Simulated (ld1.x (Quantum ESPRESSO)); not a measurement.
## Pseudopotential generation for Si

System: silicon (Si, Z = 14), core [Ne], reference valence 3s2 3p0 (an ion of charge +2), valence charge 4.
Method: PAW potential, LDA (PZ), non-relativistic, made with ld1.x (Quantum ESPRESSO) 7.5.

### The input
```
 &input
   title='Si', zed=14., rel=0, dft='PZ', iswitch=3,
   config='[Ne] 3s2 3p0',
   nld=2, rlderiv=2.35, eminld=-4.0, emaxld=5.0, deld=0.02
 /
 &inputp
   pseudotype=3, lpaw=.true., tm=.true., lloc=-1, rcloc=1.35,
   nlcc=.true., rcore=0.90,
   which_augfun='BESSEL', rmatch_augfun=1.20,
   file_pseudopw='Si.UPF', file_wfcaegen='ae.wfc', file_wfcncgen='nc.wfc', file_beta='beta', file_chi='chi', file_wfcusgen='us.wfc'
 /
4
3S  1  0   2.00   0.00  1.60  1.70  0.0
3S  1  0   0.00  -0.35  1.60  1.70  0.0
3P  2  1   0.00   0.00  2.00  2.15  0.0
3P  2  1   0.00   2.30  2.00  2.15  0.0
 &test
   configts(1)='3s2 3p0'
 /
```

Launched with:
```bash
ld1.x < Si.in > Si.out
```

### Output
```
     Program LD1 v.7.5
     --------------------------- All-electron run ----------------------------

     Si

     atomic number is 14.00
     dft =PZ   lsd =0 sic =0 latt =0  beta=0.20 tr2=1.0E-14
     Exchange-correlation= PZ
                           (   1   1   0   0   0   0   0)
     mesh =1141 r(mesh) = 100.57892 a.u. xmin = -7.00 dx = 0.01250
     1 Ry =  13.60569312 eV

     n l     nl                  e(Ry)          e(Ha)          e(eV)
     1 0     1S 1( 2.00)      -131.9827       -65.9913     -1795.7158
     2 0     2S 1( 2.00)       -11.7166        -5.8583      -159.4127
     2 1     2P 1( 6.00)        -8.6003        -4.3001      -117.0129
     3 0     3S 1( 2.00)        -2.1024        -1.0512       -28.6050
     3 1     3P 1( 0.00)        -1.5192        -0.7596       -20.6704

     final scf error:  5.7E-16 reached in  17 iterations

     Etot =    -574.622459 Ry,    -287.311230 Ha,   -7818.136841 eV

     Ekin =     573.304408 Ry,     286.652204 Ha,    7800.203844 eV
     Encl =   -1353.530910 Ry,    -676.765455 Ha,  -18415.726194 eV
     Eh   =     243.664964 Ry,     121.832482 Ha,    3315.230726 eV
     Exc  =     -38.060921 Ry,     -19.030461 Ha,    -517.845217 eV

     normalization and overlap integrals

     s(1S/1S) =  1.000000  <r> =   0.1120  <r2> =    0.0169  r(max) =   0.0732
     s(2S/2S) =  1.000000  <r> =   0.5716  <r2> =    0.3905  r(max) =   0.4600
     s(2P/2P) =  1.000000  <r> =   0.5375  <r2> =    0.3646  r(max) =   0.3861
     s(3S/3S) =  1.000000  <r> =   1.9504  <r2> =    4.3604  r(max) =   1.6878
     s(3P/3P) =  1.000000  <r> =   2.2200  <r2> =    5.7079  r(max) =   1.8888

     ------------------------ End of All-electron run ------------------------

     --------------------- Generating PAW atomic setup --------------------

      Generating local potential from pseudized AE potential:
      Matching radius rcloc =   1.3500

      Local pseudo, rcloc= 1.365 Estimated cut-off energy=    12.28 Ry

      Computing core charge for nlcc:

       r > 0.90 : true rho core
       r < 0.90 : rho core = a sin(br)/r    a=   8.04  b=   2.90

      Integrated core pseudo-charge :   3.44
      Wfc-us  3S rcutus= 1.709  Estimated cut-off energy=    15.27 Ry
      Wfc-us  3S rcutus= 1.709  Estimated cut-off energy=    18.49 Ry
      Wfc-us  3P rcutus= 2.140  Estimated cut-off energy=    16.72 Ry
      Wfc-us  3P rcutus= 2.140  Estimated cut-off energy=    32.62 Ry

     Required augmentation: BESSEL   radius:    1.200000
     Suggested rho cutoff for augmentation:  37.57 Ry

 %%%%%%%%%%%%%%%%%%%%%%%%%%%%%%%%%%%%%%%%%%%%%%%%%%%%%%%%%%%%%%%%%%%%%%%%%%%%%%
     Error in routine new_paw_hamiltonian (1):
     negative rho
 %%%%%%%%%%%%%%%%%%%%%%%%%%%%%%%%%%%%%%%%%%%%%%%%%%%%%%%%%%%%%%%%%%%%%%%%%%%%%%

     stopping ...
```

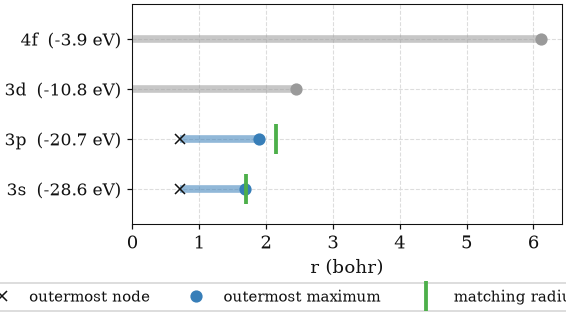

Fig. 1: Outer shells of the all-electron reference atom: each bar runs from the outermost node (or the nucleus) to the outermost maximum of u(r); the tick is the radius chosen for the pseudo-wave. Shells without a tick have no pseudo-wave of their own. Levels, nodes and maxima are from ld1.x, non-relativistic.

- Radii against the shells: 3s: 1.70 bohr, outside the maximum; 3p: 2.15 bohr, outside the maximum.

### What the run reported

```tsv
quantity	value
outcome	ended with an error
hardware	1 CPU thread, shared host
wall time	0.58 s
```

### What went wrong

The generator stopped with the message “new_paw_hamiltonian: negative rho”. In words: the spherical valence density built from the smooth waves and the augmentation charge turned negative at some radius.
